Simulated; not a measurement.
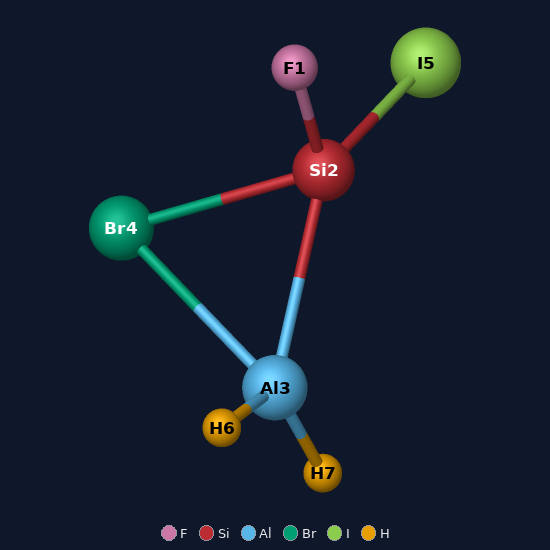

Sticks follow a distance rule. Harmonic vibrations computed with RKS PBE0-D4/def2-TZVP, core potentials on I at a stationary point of the same level.

### How many imaginary frequencies does it have?

A minimum: no imaginary frequency, and the lowest mode lies at 72 cm⁻¹.

### How many vibrational modes are there, and where do they lie?

15 modes: 72, 81, 113, 169, 197, 277, 310, 364, 399, 489, 580, 712, 896, 1946, 1970 cm⁻¹.

Run time: the PBE0-D4/def2-TZVP vibrational analysis behind this (7 atoms in its input) took 3.2 min (wall time) on 4 threads (processor not recorded). The program was a development build.
